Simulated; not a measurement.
**ZrSe$_{2}$ (slab): density, localisation and related maps**

```xyz
6
Lattice="3.7546 0.0000 0.0000 -1.8773 3.2516 0.0000 0.0000 0.0000 23.8752" Properties=species:S:1:pos:R:3 pbc="T T T"
Zr    0.0000    0.0000    6.0939
Se    0.0000    2.1677    7.6876
Se    1.8773    1.0839    4.5000
Zr   -1.2516    2.8903   12.6114
Se    0.6257    1.8065   14.2053
Se    2.5031    0.7226   11.0177
```

A point of a scan over the structure, not its minimum; PAW files of the earlier set (soft_1).

Level of theory: DFT PBE+D3(BJ), scalar-relativistic, plane waves, PAW.

The density is the valence pseudo-density of a PAW calculation; it isn't the true density close to the nuclei.

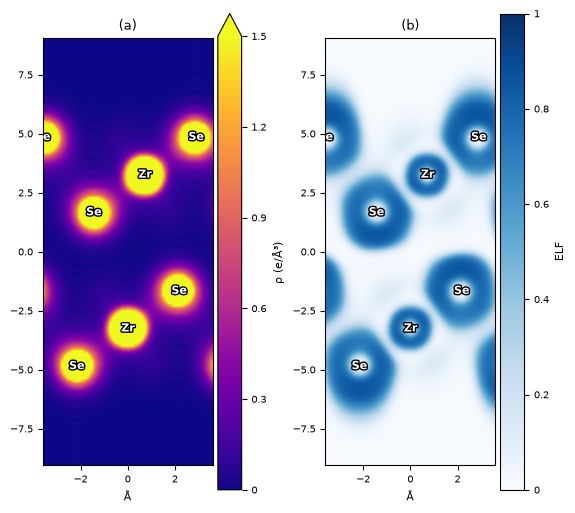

Figure 1. (a) valence electron density; (b) ELF on the (110) plane of the calculation cell, a cut from vacuum to vacuum.

Question: What do the fields say about this system?

Answer:
- Atoms in the plane: Zr and Se.
- Zr–Se (2.69 Å): ρ is about 0.39 e/Å³ halfway; the ELF is about 0.45 at the midpoint.
- The density dies away to nearly zero in the vacuum.
- The features right at Zr lie inside the PAW spheres, where the map follows smoothed inner orbitals and isn't to be read closely.

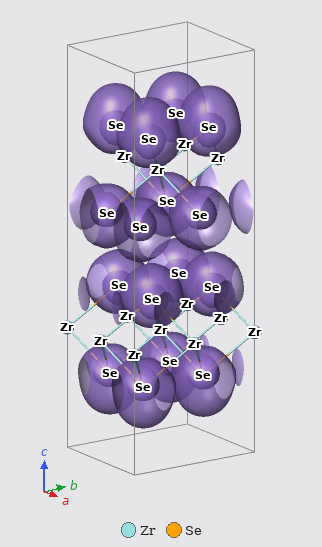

Figure 2. Isosurface of the ELF at 0.7 (purple), seen slightly off an axis. Only the valence region is drawn (cores and ρ < 0.01 e/Å³ removed). Sticks mark near contacts.

Question: Where are the electrons localised?

Answer: At this value the surface marks out four regions wrapped around Se (the valence shell of each), counted in one cell of 6 atoms. Counts are for one cell; the picture repeats the cell along the surface.

Question: Does the calculation give a band gap?

Answer: It is gapped, with a Kohn–Sham gap of 0.30 eV on the k-point mesh (the band edges may lie off the mesh, which would make the gap smaller).

The PBE+D3(BJ) single point behind this (6 atoms in its input) took 8.2 s of wall time on 2 threads of AMD EPYC 9R45 (Zen 5), with a peak memory of 0.73 GiB. The command was `dft run input.yaml --threads 2 --pin off --max-ram 6144MiB --backend cpu --events-out ev --progress --plain --runs-dir out`. The host was shared, and the program was a development build.
